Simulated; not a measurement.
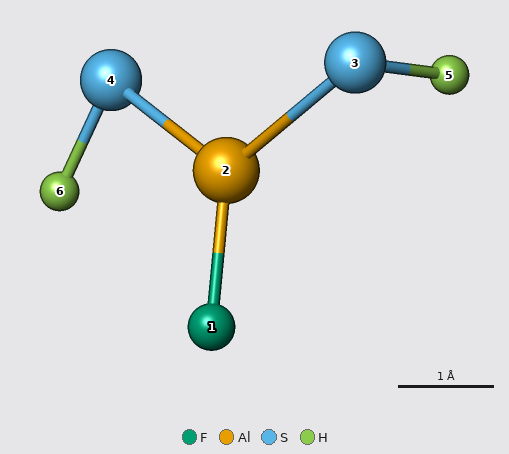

Fig. 1: The starting structure (ball-and-stick view, seen at a tilt; atoms are numbered from 1 in the order of the input). Sticks mark near contacts. Bond lengths as drawn: Al–F 1.66 Å, Al–S 2.17 to 2.18 Å and H–S 1.35 Å.

## Molecular dynamics of AlH2S2F (part 1 of 3)

System: AlH2S2F.
Method: RKS PBE0-D4/def2-SVP.

It belongs to a series of runs on one base structure; here: dynamics from the highest image of the converged band. Figures and captions count atoms from 1; the log counts them from 0 in places.

### The program's output
```
Engine: dft, aarch64-unknown-linux-gnu
Functional definition: PBE0
  parameter a = 0.25
  parameter kappa = 0.804
  parameter beta = 0.06672455060314922
  exchange = (1 - a)*pbe_x(kappa = kappa, mu = beta*pi^2/3) + a*exact_x
  correlation = pbe_c(beta = beta)
760 factors; integrals over basis functions are off by at most 3.0e-4 eV
mean field evaluation 1: about -30994.7911 eV, gradient 3.6e1 eV
mean field evaluation 2: about -30991.6067 eV, gradient 5.9e1 eV
mean field evaluation 4: about -30997.2002 eV, gradient 1.2e0 eV
mean field evaluation 8: about -30997.2177 eV, gradient 1.9e-2 eV
mean field -30997.21771785 eV, -1139.1267404620 hartree, gradient 3.4e-5 eV, S^2 0.000000; 0 other end points of the search recorded, 0 dependent functions left out
the calculation of the forces begins
reference -30997.21774378 eV, -1139.1267414152 hartree; 28, 28 occupied and 50, 50 virtual orbitals, 760 factors
md step     0: t =     0.00 fs  T =   100.0 K  F+E_penalty+E_count = -30997.34264246 eV  E_kin = 0.051704 eV  conserved = -30997.29093846 eV  (24 SCF iters)
these checks for a lower state are left out or cut short: starts, cluster_reference, orbital_swaps, neighbouring_geometries, increment
760 factors; integrals over basis functions are off by at most 3.0e-4 eV
mean field evaluation 16: about -30997.2025 eV, gradient 5.3e-1 eV
mean field -30997.21649937 eV, -1139.1266956838 hartree, gradient 9.1e-6 eV, S^2 0.000000; 0 other end points of the search recorded, 0 dependent functions left out
the calculation of the forces begins
reference -30997.21652530 eV, -1139.1266966367 hartree; 28, 28 occupied and 50, 50 virtual orbitals, 760 factors
md step     1: t =     0.50 fs  T =    97.7 K  F+E_penalty+E_count = -30997.34140978 eV  E_kin = 0.050496 eV  conserved = -30997.29091390 eV  (29 SCF iters)
[... from here on the SCF iterations and repeated set-up lines of each step are left out, up to the last step ...]
md step     2: t =     1.00 fs  T =    91.0 K  F+E_penalty+E_count = -30997.33788928 eV  E_kin = 0.047031 eV  conserved = -30997.29085805 eV  (29 SCF iters)
md step     3: t =     1.50 fs  T =    81.5 K  F+E_penalty+E_count = -30997.33294079 eV  E_kin = 0.042154 eV  conserved = -30997.29078644 eV  (23 SCF iters)
md step     4: t =     2.00 fs  T =    71.5 K  F+E_penalty+E_count = -30997.32768316 eV  E_kin = 0.036968 eV  conserved = -30997.29071564 eV  (23 SCF iters)
md step     5: t =     2.50 fs  T =    63.0 K  F+E_penalty+E_count = -30997.32323192 eV  E_kin = 0.032572 eV  conserved = -30997.29065998 eV  (23 SCF iters)
md step     6: t =     3.00 fs  T =    57.7 K  F+E_penalty+E_count = -30997.32046874 eV  E_kin = 0.029839 eV  conserved = -30997.29062984 eV  (23 SCF iters)
md step     7: t =     3.50 fs  T =    56.6 K  F+E_penalty+E_count = -30997.31987482 eV  E_kin = 0.029245 eV  conserved = -30997.29063002 eV  (22 SCF iters)
md step     8: t =     4.00 fs  T =    59.5 K  F+E_penalty+E_count = -30997.32144776 eV  E_kin = 0.030788 eV  conserved = -30997.29066019 eV  (23 SCF iters)
md step     9: t =     4.50 fs  T =    65.7 K  F+E_penalty+E_count = -30997.32470592 eV  E_kin = 0.033991 eV  conserved = -30997.29071522 eV  (23 SCF iters)
md step    10: t =     5.00 fs  T =    73.5 K  F+E_penalty+E_count = -30997.32877777 eV  E_kin = 0.037993 eV  conserved = -30997.29078468 eV  (23 SCF iters)
md step    11: t =     5.50 fs  T =    80.7 K  F+E_penalty+E_count = -30997.33256983 eV  E_kin = 0.041715 eV  conserved = -30997.29085439 eV  (23 SCF iters)
md step    12: t =     6.00 fs  T =    85.3 K  F+E_penalty+E_count = -30997.33499310 eV  E_kin = 0.044085 eV  conserved = -30997.29090845 eV  (23 SCF iters)
md step    13: t =     6.50 fs  T =    85.7 K  F+E_penalty+E_count = -30997.33521658 eV  E_kin = 0.044285 eV  conserved = -30997.29093192 eV  (29 SCF iters)
md step    14: t =     7.00 fs  T =    81.2 K  F+E_penalty+E_count = -30997.33289999 eV  E_kin = 0.041985 eV  conserved = -30997.29091500 eV  (29 SCF iters)
md step    15: t =     7.50 fs  T =    72.5 K  F+E_penalty+E_count = -30997.32834057 eV  E_kin = 0.037483 eV  conserved = -30997.29085771 eV  (29 SCF iters)
md step    16: t =     8.00 fs  T =    61.3 K  F+E_penalty+E_count = -30997.32246557 eV  E_kin = 0.031693 eV  conserved = -30997.29077207 eV  (23 SCF iters)
md step    17: t =     8.50 fs  T =    50.2 K  F+E_penalty+E_count = -30997.31663249 eV  E_kin = 0.025951 eV  conserved = -30997.29068187 eV  (23 SCF iters)
md step    18: t =     9.00 fs  T =    41.9 K  F+E_penalty+E_count = -30997.31225779 eV  E_kin = 0.021642 eV  conserved = -30997.29061533 eV  (22 SCF iters)
md step    19: t =     9.50 fs  T =    38.3 K  F+E_penalty+E_count = -30997.31038073 eV  E_kin = 0.019786 eV  conserved = -30997.29059482 eV  (25 SCF iters)
md step    20: t =    10.00 fs  T =    40.0 K  F+E_penalty+E_count = -30997.31132102 eV  E_kin = 0.020694 eV  conserved = -30997.29062733 eV  (22 SCF iters)
md step    21: t =    10.50 fs  T =    46.2 K  F+E_penalty+E_count = -30997.31457179 eV  E_kin = 0.023870 eV  conserved = -30997.29070136 eV  (22 SCF iters)
md step    22: t =    11.00 fs  T =    54.5 K  F+E_penalty+E_count = -30997.31897501 eV  E_kin = 0.028183 eV  conserved = -30997.29079192 eV  (23 SCF iters)
md step    23: t =    11.50 fs  T =    62.3 K  F+E_penalty+E_count = -30997.32310452 eV  E_kin = 0.032234 eV  conserved = -30997.29087085 eV  (23 SCF iters)
md step    24: t =    12.00 fs  T =    67.3 K  F+E_penalty+E_count = -30997.32570194 eV  E_kin = 0.034785 eV  conserved = -30997.29091668 eV  (29 SCF iters)
md step    25: t =    12.50 fs  T =    67.9 K  F+E_penalty+E_count = -30997.32601384 eV  E_kin = 0.035093 eV  conserved = -30997.29092066 eV  (29 SCF iters)
md step    26: t =    13.00 fs  T =    63.9 K  F+E_penalty+E_count = -30997.32394099 eV  E_kin = 0.033055 eV  conserved = -30997.29088592 eV  (29 SCF iters)
md step    27: t =    13.50 fs  T =    56.4 K  F+E_penalty+E_count = -30997.31999685 eV  E_kin = 0.029172 eV  conserved = -30997.29082454 eV  (23 SCF iters)
md step    28: t =    14.00 fs  T =    47.1 K  F+E_penalty+E_count = -30997.31512462 eV  E_kin = 0.024372 eV  conserved = -30997.29075262 eV  (23 SCF iters)
md step    29: t =    14.50 fs  T =    38.2 K  F+E_penalty+E_count = -30997.31044567 eV  E_kin = 0.019759 eV  conserved = -30997.29068638 eV  (22 SCF iters)
md step    30: t =    15.00 fs  T =    31.7 K  F+E_penalty+E_count = -30997.30700334 eV  E_kin = 0.016365 eV  conserved = -30997.29063866 eV  (23 SCF iters)
md step    31: t =    15.50 fs  T =    28.9 K  F+E_penalty+E_count = -30997.30555148 eV  E_kin = 0.014933 eV  conserved = -30997.29061832 eV  (23 SCF iters)
md step    32: t =    16.00 fs  T =    30.5 K  F+E_penalty+E_count = -30997.30641244 eV  E_kin = 0.015784 eV  conserved = -30997.29062879 eV  (23 SCF iters)
md step    33: t =    16.50 fs  T =    36.3 K  F+E_penalty+E_count = -30997.30942058 eV  E_kin = 0.018753 eV  conserved = -30997.29066796 eV  (23 SCF iters)
md step    34: t =    17.00 fs  T =    44.9 K  F+E_penalty+E_count = -30997.31395424 eV  E_kin = 0.023225 eV  conserved = -30997.29072913 eV  (22 SCF iters)
md step    35: t =    17.50 fs  T =    54.6 K  F+E_penalty+E_count = -30997.31904956 eV  E_kin = 0.028249 eV  conserved = -30997.29080063 eV  (23 SCF iters)
md step    36: t =    18.00 fs  T =    63.3 K  F+E_penalty+E_count = -30997.32358733 eV  E_kin = 0.032720 eV  conserved = -30997.29086776 eV  (23 SCF iters)
md step    37: t =    18.50 fs  T =    68.9 K  F+E_penalty+E_count = -30997.32652918 eV  E_kin = 0.035615 eV  conserved = -30997.29091461 eV  (23 SCF iters)
md step    38: t =    19.00 fs  T =    70.1 K  F+E_penalty+E_count = -30997.32716857 eV  E_kin = 0.036241 eV  conserved = -30997.29092743 eV  (29 SCF iters)
md step    39: t =    19.50 fs  T =    66.6 K  F+E_penalty+E_count = -30997.32534311 eV  E_kin = 0.034444 eV  conserved = -30997.29089906 eV  (29 SCF iters)
md step    40: t =    20.00 fs  T =    59.4 K  F+E_penalty+E_count = -30997.32153997 eV  E_kin = 0.030707 eV  conserved = -30997.29083251 eV  (25 SCF iters)
md step    41: t =    20.50 fs  T =    50.5 K  F+E_penalty+E_count = -30997.31683361 eV  E_kin = 0.026090 eV  conserved = -30997.29074409 eV  (23 SCF iters)
md step    42: t =    21.00 fs  T =    42.5 K  F+E_penalty+E_count = -30997.31262704 eV  E_kin = 0.021967 eV  conserved = -30997.29065969 eV  (23 SCF iters)
md step    43: t =    21.50 fs  T =    38.0 K  F+E_penalty+E_count = -30997.31024676 eV  E_kin = 0.019640 eV  conserved = -30997.29060700 eV  (23 SCF iters)
md step    44: t =    22.00 fs  T =    38.5 K  F+E_penalty+E_count = -30997.31051645 eV  E_kin = 0.019912 eV  conserved = -30997.29060456 eV  (22 SCF iters)
md step    45: t =    22.50 fs  T =    44.1 K  F+E_penalty+E_count = -30997.31347359 eV  E_kin = 0.022820 eV  conserved = -30997.29065366 eV  (22 SCF iters)
md step    46: t =    23.00 fs  T =    53.4 K  F+E_penalty+E_count = -30997.31835030 eV  E_kin = 0.027613 eV  conserved = -30997.29073761 eV  (22 SCF iters)
md step    47: t =    23.50 fs  T =    63.8 K  F+E_penalty+E_count = -30997.32382873 eV  E_kin = 0.033000 eV  conserved = -30997.29082893 eV  (23 SCF iters)
md step    48: t =    24.00 fs  T =    72.7 K  F+E_penalty+E_count = -30997.32846370 eV  E_kin = 0.037563 eV  conserved = -30997.29090038 eV  (23 SCF iters)
md step    49: t =    24.50 fs  T =    77.7 K  F+E_penalty+E_count = -30997.33110726 eV  E_kin = 0.040174 eV  conserved = -30997.29093362 eV  (29 SCF iters)
md step    50: t =    25.00 fs  T =    77.9 K  F+E_penalty+E_count = -30997.33119758 eV  E_kin = 0.040273 eV  conserved = -30997.29092427 eV  (29 SCF iters)
md step    51: t =    25.50 fs  T =    73.4 K  F+E_penalty+E_count = -30997.32884464 eV  E_kin = 0.037966 eV  conserved = -30997.29087854 eV  (29 SCF iters)
md step    52: t =    26.00 fs  T =    65.6 K  F+E_penalty+E_count = -30997.32473599 eV  E_kin = 0.033925 eV  conserved = -30997.29081073 eV  (23 SCF iters)
md step    53: t =    26.50 fs  T =    56.4 K  F+E_penalty+E_count = -30997.31991896 eV  E_kin = 0.029181 eV  conserved = -30997.29073770 eV  (23 SCF iters)
md step    54: t =    27.00 fs  T =    48.1 K  F+E_penalty+E_count = -30997.31553643 eV  E_kin = 0.024862 eV  conserved = -30997.29067487 eV  (22 SCF iters)
md step    55: t =    27.50 fs  T =    42.4 K  F+E_penalty+E_count = -30997.31257732 eV  E_kin = 0.021943 eV  conserved = -30997.29063440 eV  (22 SCF iters)
md step    56: t =    28.00 fs  T =    40.7 K  F+E_penalty+E_count = -30997.31168160 eV  E_kin = 0.021058 eV  conserved = -30997.29062338 eV  (22 SCF iters)
md step    57: t =    28.50 fs  T =    43.3 K  F+E_penalty+E_count = -30997.31302429 eV  E_kin = 0.022381 eV  conserved = -30997.29064351 eV  (22 SCF iters)
md step    58: t =    29.00 fs  T =    49.5 K  F+E_penalty+E_count = -30997.31628738 eV  E_kin = 0.025596 eV  conserved = -30997.29069109 eV  (22 SCF iters)
md step    59: t =    29.50 fs  T =    58.0 K  F+E_penalty+E_count = -30997.32072001 eV  E_kin = 0.029963 eV  conserved = -30997.29075739 eV  (23 SCF iters)
md step    60: t =    30.00 fs  T =    66.6 K  F+E_penalty+E_count = -30997.32528046 eV  E_kin = 0.034451 eV  conserved = -30997.29082949 eV  (23 SCF iters)
md step    61: t =    30.50 fs  T =    73.4 K  F+E_penalty+E_count = -30997.32884522 eV  E_kin = 0.037954 eV  conserved = -30997.29089168 eV  (23 SCF iters)
md step    62: t =    31.00 fs  T =    76.5 K  F+E_penalty+E_count = -30997.33045989 eV  E_kin = 0.039532 eV  conserved = -30997.29092799 eV  (25 SCF iters)
md step    63: t =    31.50 fs  T =    74.8 K  F+E_penalty+E_count = -30997.32958944 eV  E_kin = 0.038663 eV  conserved = -30997.29092602 eV  (29 SCF iters)
md step    64: t =    32.00 fs  T =    68.5 K  F+E_penalty+E_count = -30997.32630695 eV  E_kin = 0.035425 eV  conserved = -30997.29088174 eV  (29 SCF iters)
md step    65: t =    32.50 fs  T =    59.1 K  F+E_penalty+E_count = -30997.32134817 eV  E_kin = 0.030545 eV  conserved = -30997.29080284 eV  (23 SCF iters)
md step    66: t =    33.00 fs  T =    48.9 K  F+E_penalty+E_count = -30997.31597762 eV  E_kin = 0.025267 eV  conserved = -30997.29071017 eV  (23 SCF iters)
md step    67: t =    33.50 fs  T =    40.7 K  F+E_penalty+E_count = -30997.31165991 eV  E_kin = 0.021028 eV  conserved = -30997.29063217 eV  (22 SCF iters)
md step    68: t =    34.00 fs  T =    36.8 K  F+E_penalty+E_count = -30997.30961840 eV  E_kin = 0.019023 eV  conserved = -30997.29059508 eV  (22 SCF iters)
md step    69: t =    34.50 fs  T =    38.3 K  F+E_penalty+E_count = -30997.31043246 eV  E_kin = 0.019820 eV  conserved = -30997.29061201 eV  (22 SCF iters)
md step    70: t =    35.00 fs  T =    44.8 K  F+E_penalty+E_count = -30997.31383722 eV  E_kin = 0.023160 eV  conserved = -30997.29067706 eV  (22 SCF iters)
md step    71: t =    35.50 fs  T =    54.2 K  F+E_penalty+E_count = -30997.31881411 eV  E_kin = 0.028046 eV  conserved = -30997.29076783 eV  (23 SCF iters)
md step    72: t =    36.00 fs  T =    64.0 K  F+E_penalty+E_count = -30997.32393376 eV  E_kin = 0.033079 eV  conserved = -30997.29085503 eV  (23 SCF iters)
md step    73: t =    36.50 fs  T =    71.4 K  F+E_penalty+E_count = -30997.32780845 eV  E_kin = 0.036895 eV  conserved = -30997.29091366 eV  (23 SCF iters)
md step    74: t =    37.00 fs  T =    74.6 K  F+E_penalty+E_count = -30997.32948432 eV  E_kin = 0.038554 eV  conserved = -30997.29093015 eV  (29 SCF iters)
md step    75: t =    37.50 fs  T =    73.0 K  F+E_penalty+E_count = -30997.32865889 eV  E_kin = 0.037754 eV  conserved = -30997.29090484 eV  (29 SCF iters)
md step    76: t =    38.00 fs  T =    67.4 K  F+E_penalty+E_count = -30997.32569072 eV  E_kin = 0.034843 eV  conserved = -30997.29084795 eV  (23 SCF iters)
md step    77: t =    38.50 fs  T =    59.3 K  F+E_penalty+E_count = -30997.32144554 eV  E_kin = 0.030670 eV  conserved = -30997.29077535 eV  (23 SCF iters)
md step    78: t =    39.00 fs  T =    51.0 K  F+E_penalty+E_count = -30997.31704937 eV  E_kin = 0.026345 eV  conserved = -30997.29070405 eV  (23 SCF iters)
md step    79: t =    39.50 fs  T =    44.4 K  F+E_penalty+E_count = -30997.31362052 eV  E_kin = 0.022972 eV  conserved = -30997.29064843 eV  (23 SCF iters)
md step    80: t =    40.00 fs  T =    41.4 K  F+E_penalty+E_count = -30997.31203602 eV  E_kin = 0.021417 eV  conserved = -30997.29061885 eV  (22 SCF iters)
md step    81: t =    40.50 fs  T =    42.8 K  F+E_penalty+E_count = -30997.31276414 eV  E_kin = 0.022144 eV  conserved = -30997.29062036 eV  (22 SCF iters)
md step    82: t =    41.00 fs  T =    48.6 K  F+E_penalty+E_count = -30997.31578144 eV  E_kin = 0.025129 eV  conserved = -30997.29065239 eV  (22 SCF iters)
md step    83: t =    41.50 fs  T =    57.8 K  F+E_penalty+E_count = -30997.32058044 eV  E_kin = 0.029871 eV  conserved = -30997.29070929 eV  (25 SCF iters)
md step    84: t =    42.00 fs  T =    68.6 K  F+E_penalty+E_count = -30997.32626417 eV  E_kin = 0.035484 eV  conserved = -30997.29078024 eV  (23 SCF iters)
md step    85: t =    42.50 fs  T =    79.0 K  F+E_penalty+E_count = -30997.33172038 eV  E_kin = 0.040870 eV  conserved = -30997.29085061 eV  (23 SCF iters)
md step    86: t =    43.00 fs  T =    86.9 K  F+E_penalty+E_count = -30997.33585528 eV  E_kin = 0.044951 eV  conserved = -30997.29090416 eV  (29 SCF iters)
md step    87: t =    43.50 fs  T =    90.8 K  F+E_penalty+E_count = -30997.33785290 eV  E_kin = 0.046927 eV  conserved = -30997.29092573 eV  (29 SCF iters)
md step    88: t =    44.00 fs  T =    89.9 K  F+E_penalty+E_count = -30997.33740967 eV  E_kin = 0.046504 eV  conserved = -30997.29090603 eV  (29 SCF iters)
md step    89: t =    44.50 fs  T =    85.2 K  F+E_penalty+E_count = -30997.33487328 eV  E_kin = 0.044028 eV  conserved = -30997.29084561 eV  (29 SCF iters)
md step    90: t =    45.00 fs  T =    78.3 K  F+E_penalty+E_count = -30997.33121966 eV  E_kin = 0.040461 eV  conserved = -30997.29075860 eV  (23 SCF iters)
md step    91: t =    45.50 fs  T =    71.9 K  F+E_penalty+E_count = -30997.32782710 eV  E_kin = 0.037157 eV  conserved = -30997.29066993 eV  (23 SCF iters)
md step    92: t =    46.00 fs  T =    68.6 K  F+E_penalty+E_count = -30997.32608452 eV  E_kin = 0.035476 eV  conserved = -30997.29060867 eV  (23 SCF iters)
md step    93: t =    46.50 fs  T =    70.3 K  F+E_penalty+E_count = -30997.32694722 eV  E_kin = 0.036351 eV  conserved = -30997.29059609 eV  (23 SCF iters)
md step    94: t =    47.00 fs  T =    77.3 K  F+E_penalty+E_count = -30997.33061069 eV  E_kin = 0.039974 eV  conserved = -30997.29063695 eV  (23 SCF iters)
md step    95: t =    47.50 fs  T =    88.4 K  F+E_penalty+E_count = -30997.33643803 eV  E_kin = 0.045721 eV  conserved = -30997.29071721 eV  (23 SCF iters)
md step    96: t =    48.00 fs  T =   101.3 K  F+E_penalty+E_count = -30997.34317447 eV  E_kin = 0.052364 eV  conserved = -30997.29081020 eV  (23 SCF iters)
md step    97: t =    48.50 fs  T =   113.1 K  F+E_penalty+E_count = -30997.34935625 eV  E_kin = 0.058469 eV  conserved = -30997.29088760 eV  (29 SCF iters)
md step    98: t =    49.00 fs  T =   121.5 K  F+E_penalty+E_count = -30997.35374985 eV  E_kin = 0.062821 eV  conserved = -30997.29092910 eV  (29 SCF iters)
md step    99: t =    49.50 fs  T =   125.2 K  F+E_penalty+E_count = -30997.35567151 eV  E_kin = 0.064744 eV  conserved = -30997.29092773 eV  (29 SCF iters)
md step   100: t =    50.00 fs  T =   124.2 K  F+E_penalty+E_count = -30997.35510895 eV  E_kin = 0.064221 eV  conserved = -30997.29088828 eV  (29 SCF iters)
md step   101: t =    50.50 fs  T =   119.6 K  F+E_penalty+E_count = -30997.35265366 eV  E_kin = 0.061830 eV  conserved = -30997.29082387 eV  (29 SCF iters)
md step   102: t =    51.00 fs  T =   113.2 K  F+E_penalty+E_count = -30997.34930066 eV  E_kin = 0.058550 eV  conserved = -30997.29075097 eV  (23 SCF iters)
md step   103: t =    51.50 fs  T =   107.4 K  F+E_penalty+E_count = -30997.34619008 eV  E_kin = 0.055505 eV  conserved = -30997.29068549 eV  (25 SCF iters)
md step   104: t =    52.00 fs  T =   103.9 K  F+E_penalty+E_count = -30997.34435343 eV  E_kin = 0.053713 eV  conserved = -30997.29064018 eV  (23 SCF iters)
md step   105: t =    52.50 fs  T =   104.2 K  F+E_penalty+E_count = -30997.34450790 eV  E_kin = 0.053885 eV  conserved = -30997.29062319 eV  (23 SCF iters)
md step   106: t =    53.00 fs  T =   108.9 K  F+E_penalty+E_count = -30997.34692379 eV  E_kin = 0.056286 eV  conserved = -30997.29063737 eV  (23 SCF iters)
md step   107: t =    53.50 fs  T =   117.4 K  F+E_penalty+E_count = -30997.35137737 eV  E_kin = 0.060697 eV  conserved = -30997.29068019 eV  (23 SCF iters)
md step   108: t =    54.00 fs  T =   128.5 K  F+E_penalty+E_count = -30997.35719185 eV  E_kin = 0.066448 eV  conserved = -30997.29074394 eV  (23 SCF iters)
md step   109: t =    54.50 fs  T =   140.3 K  F+E_penalty+E_count = -30997.36336276 eV  E_kin = 0.072546 eV  conserved = -30997.29081668 eV  (29 SCF iters)
md step   110: t =    55.00 fs  T =   150.6 K  F+E_penalty+E_count = -30997.36875405 eV  E_kin = 0.077871 eV  conserved = -30997.29088270 eV  (29 SCF iters)
md step   111: t =    55.50 fs  T =   157.5 K  F+E_penalty+E_count = -30997.37234446 eV  E_kin = 0.081418 eV  conserved = -30997.29092598 eV  (29 SCF iters)
```

The PBE0-D4/def2-SVP dynamics run behind this (6 atoms in its input) took 9.3 min on one thread of Arm Neoverse V1, with a peak memory of 0.15 GiB. Launch command: `dft run input.yaml --threads 1 --pin off --max-ram 2048MiB --backend cpu --events-out ev --progress --plain --runs-dir out`. The host was shared, and the program was a development build.
